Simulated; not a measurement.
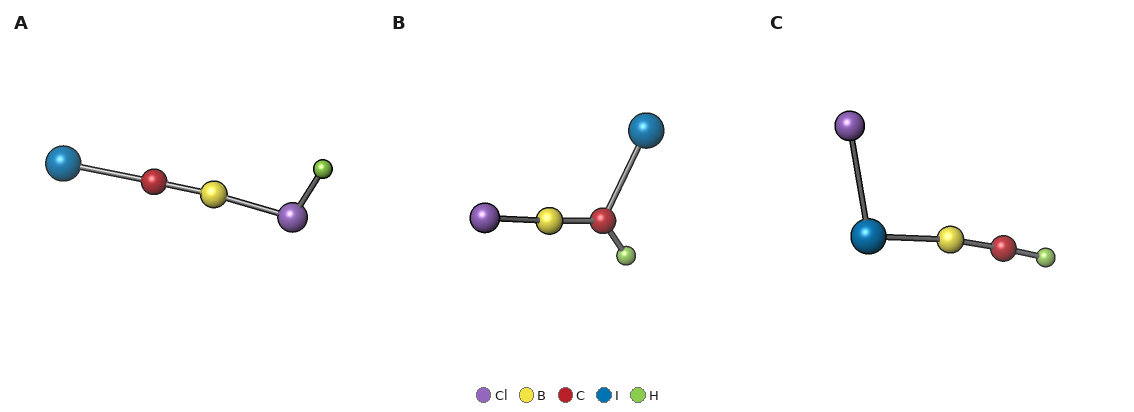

3 stationary structures of one formula. Geometries: PBE0-D4/def2-TZVP. Electronic energies: RHF-CCSD(T) (frozen core)/def2-TZVPP, without zero-point energy. No frequency run is at hand to confirm each as a minimum.

> Which structure is the most stable?

B is lowest (Cs); C lies 337.2 kJ/mol above it (Cs), A lies 409.6 kJ/mol above it.

Time and hardware: 3 timed runs behind this (CCSD(T)/def2-TZVPP; inputs of 5 atoms) needed 62 s to 1.9 min of wall time each, on 2 threads of Arm Neoverse V1. The hosts were shared, so the times are rough. The program was a development build.
